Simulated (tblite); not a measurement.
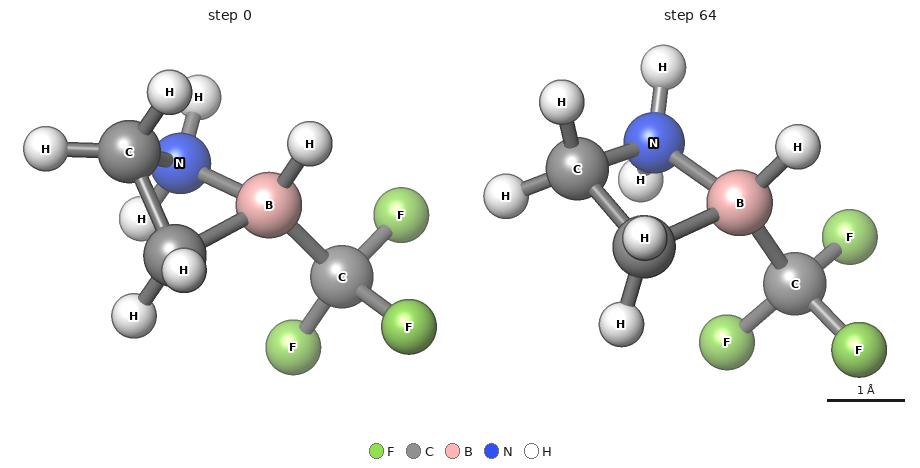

The structure of C₃H₇BF₃N before (left) and after (right) a relaxation, at one scale.

A ball-and-stick model, seen from a free direction.

Computed with tblite 0.8.0, GFN2-xTB geometry optimisation, gas phase. 

Question: Summarise the run.

Answer: The atom that moves furthest after the best rigid fit is an H atom (0.91 Å). Largest moves by element: H 0.91 Å, F 0.47 Å, N 0.34 Å, C 0.32 Å, B 0.20 Å. Near-neighbour distances that change, for instance: B–N 1.540 → 1.636 Å, B–C 1.569 → 1.633 Å, C–F 1.398 → 1.345 Å, B–C 1.589 → 1.629 Å. Bond angles that change, for instance: C–C–N 84.4° → 95.2°, H–C–H 117.7° → 109.1°, H–N–H 117.0° → 108.5°. Among other motions, torsion angles change about B–N by about 35°, B–C by about 30°, C–C by about 30°. The energy falls by 1.180 eV in 64 geometry steps. The run took 0.55 s on 1 thread of Arm Neoverse N1, with other jobs on the host.
